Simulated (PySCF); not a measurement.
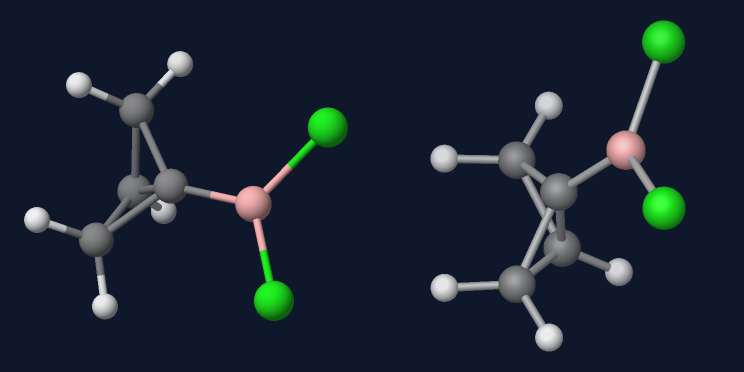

Two views of one molecule. Colours: chlorine green, boron pink, carbon grey, hydrogen white.

The geometry was computed by an optimisation with GFN2-xTB. No frequency run is at hand to confirm it as a minimum.

Identify the structure.

Formula C₄H₅BCl₂. Its SMILES string is `ClB(Cl)[C@]12C[C@H]1C2`. Independent rings (smallest set): 2 of 3 members. The point group is Cs. Coordination, clear cases only: 1 B trigonal planar.

The parts below concern this one geometry. Atoms keep their numbers from picture to picture.

## Spin–spin coupling

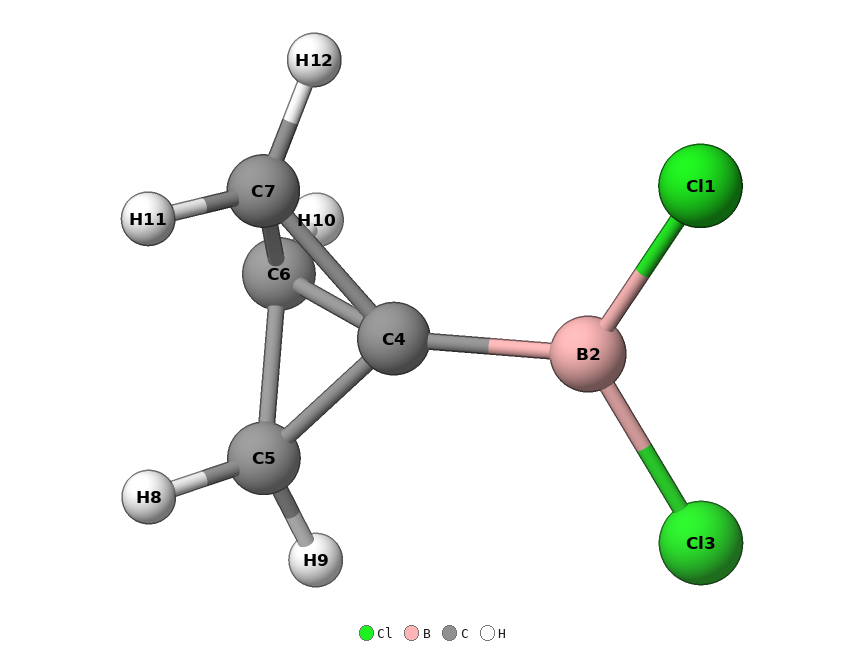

No frequency run is at hand to confirm it as a minimum. Properties computed with B3LYP/pcJ-1 indirect spin-spin coupling, non-relativistic, gas phase (PySCF 2.14.0). Isotopes: 11B, 13C, 1H.

Give the spin–spin coupling constants of these pairs, with the number of bonds between them: B2/C4, B2/C7, B2/C6, B2/C5, B2/H11, B2/H10, B2/H8, B2/H9, B2/H12.

```csv
pair,bonds apart,J (Hz)
"B2, C4",1,121.0
"B2, C7",2,2.1
"B2, C6",2,−2.3
"B2, C5",2,2.1
"B2, H11",3,1.0
"B2, H10",3,5.6
"B2, H8",3,1.0
"B2, H9",3,1.7
"B2, H12",3,1.7
```

## Electronic properties

No frequency run is at hand to confirm it as a minimum. Method: B3LYP/pcJ-1, gas phase (PySCF 2.14.0).

> What is the dipole moment?

2.21 D.

## Quadrupole coupling

No frequency run is at hand to confirm it as a minimum. Electric field gradients from the ground-state density, B3LYP/pcJ-1 (PySCF 2.14.0), non-relativistic apart from any core potentials.

Give the largest field-gradient component, the quadrupole coupling constant and the asymmetry for 35Cl at Cl1 (Q = −81.7 mb), 11B at B2 (Q = 40.59 mb), 2H at H8 (Q = 2.86 mb), 2H at H9 (Q = 2.86 mb), 2H at H10 (Q = 2.86 mb).

```json
{"atom": "Cl1", "V_zz (a.u.)": "2.079", "e²qQ/h (MHz)": "−39.9", "η": "0.61"}
{"atom": "B2", "V_zz (a.u.)": "0.303", "e²qQ/h (MHz)": "2.89", "η": "0.78"}
{"atom": "H8", "V_zz (a.u.)": "0.308", "e²qQ/h (MHz)": "0.207", "η": "0.08"}
{"atom": "H9", "V_zz (a.u.)": "0.311", "e²qQ/h (MHz)": "0.209", "η": "0.07"}
{"atom": "H10", "V_zz (a.u.)": "0.338", "e²qQ/h (MHz)": "0.227", "η": "0.04"}
```

The geometry is semi-empirical. Around B such bond lengths and angles can be off by a tenth of an ångström or more and by several degrees, and values that hang on the shape move with them.

The B3LYP/pcJ-1 indirect spin-spin coupling run behind this (12 atoms in its input) needed 48 s (wall time) on one thread of Arm Neoverse V1, with a peak memory of 0.94 GiB. The host was shared with other jobs, which can slow a run.
